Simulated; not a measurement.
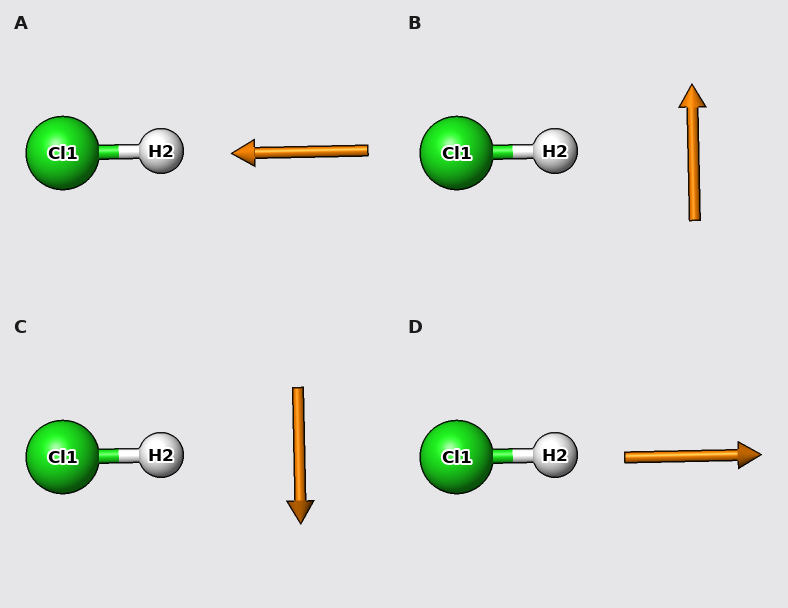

The same molecule four times, each with an arrow. The computed structure is the end point of a PBE0-D4/def2-TZVP optimisation. No frequency run is at hand to confirm it as a minimum. Properties computed with RKS PBE0-D4/def2-TZVP.

**Which arrow points along the dipole moment, from the negative to the positive end?**

D. The dipole moment is 1.26 D; it points from the side of Cl1 to the side of H2 (the outermost atoms at the two ends).

Cost: the PBE0-D4/def2-TZVP relaxation behind this (2 atoms in its input) took 0.7 s of wall time on 2 threads (processor not recorded). The program was a development build.
